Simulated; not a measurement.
# Run report: Mg₄O, geometry relaxation (part 5 of 5)

Continued. System: Mg₄O (slab, 15 atoms in the cell). Method: DFT PBE+D3(BJ), scalar-relativistic, plane waves, PAW, no spin polarisation; cutoff 420 eV, 3×4×1 k-mesh, Gaussian smearing of 0.1 eV. The structure derives from an entry of the Crystallography Open Database. The input holds or restrains some coordinates. It belongs to a series of runs on one base structure; here: 1 O3 a cell, upright, over a hollow Mg-Mg-Mg site.

Geometry of the input (Å; fractional positions):
```
6.2975  0.0000  0.0000
0.0000  5.0546  0.0000
0.0000  0.0000  26.6103
Mg 0.5000  0.7500  0.3006
Mg 0.0000  0.7500  0.3006
Mg 0.7500  0.2500  0.3348
Mg 0.2500  0.2500  0.3348
Mg 0.7500  0.7500  0.4031
Mg 0.2500  0.7500  0.4031
Mg 0.0000  0.2500  0.4344
Mg 0.5000  0.2500  0.4344
Mg 0.0000  0.7500  0.5071
Mg 0.5000  0.7500  0.5071
Mg 0.2500  0.2500  0.5355
Mg 0.7500  0.2500  0.5355
O  -0.0041  0.0799  0.6899
O  -0.0878  0.0116  0.6446
O  0.0000  0.0833  0.6054
```

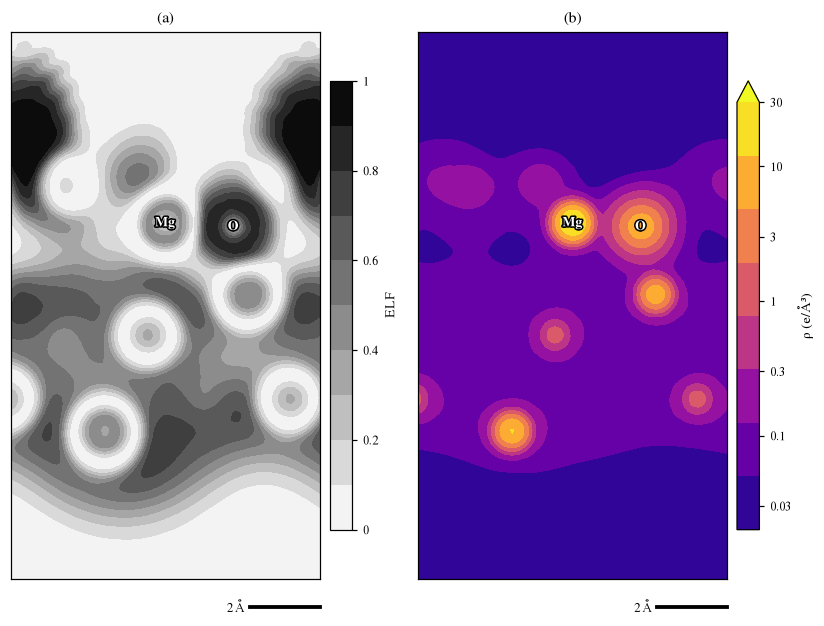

Fig. 1: (a) electron localisation function; (b) valence pseudo-density on the (110) plane of the calculation cell, a cut from vacuum to vacuum. Mg–O (1.94 Å): ρ is about 0.48 e/Å³ halfway; the ELF is about 0.35 at the midpoint (no shared pair; the contact is polar). The density dies away to nearly zero in the vacuum. In a PAW calculation such maps are meaningful between the atoms, not at the nuclei.

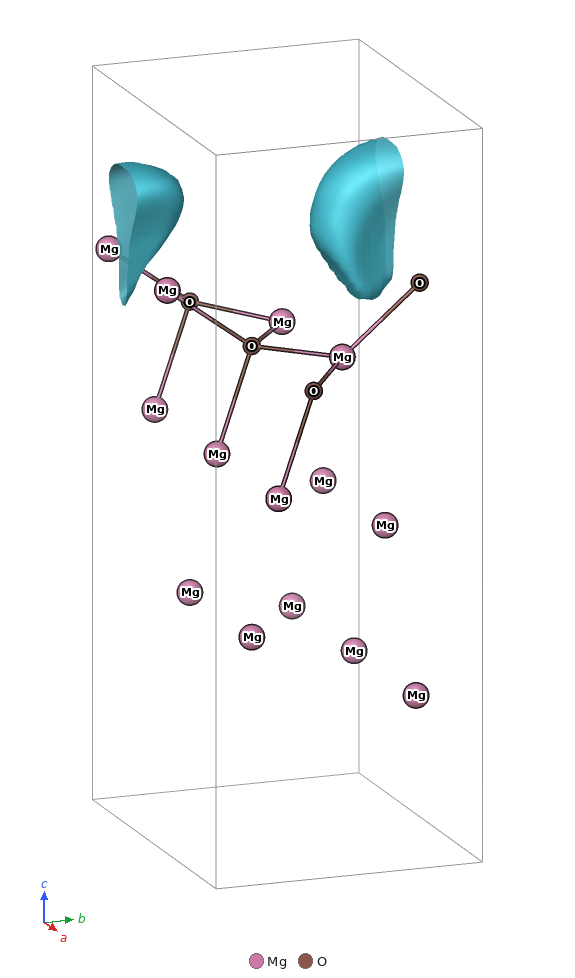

Fig. 2: Isosurface of the ELF at 0.9 (cyan), seen slightly off an axis. Core shells and regions of very low density are left out. Sticks mark near contacts. Counts are for one cell; the picture repeats the cell along the surface. Along the contacts the grid gives the following. Mg–O (1.90 Å): the ELF is about 0.35 at the midpoint; no shared pair; the contact is polar. Mg–O (1.94 Å): the ELF is about 0.35 at the midpoint (a polar contact without a shared pair, in a metal).

Run time: the PBE+D3(BJ) relaxation behind this (15 atoms in its input) took 16 min on 4 threads of Arm Neoverse V1, with a peak memory of 1.8 GiB. Launch command: `dft run input.yaml --threads 4 --pin off --max-ram 10240MiB --backend cpu --events-out ev --progress --plain --runs-dir out`. The host was shared with other jobs. The program was a development build.
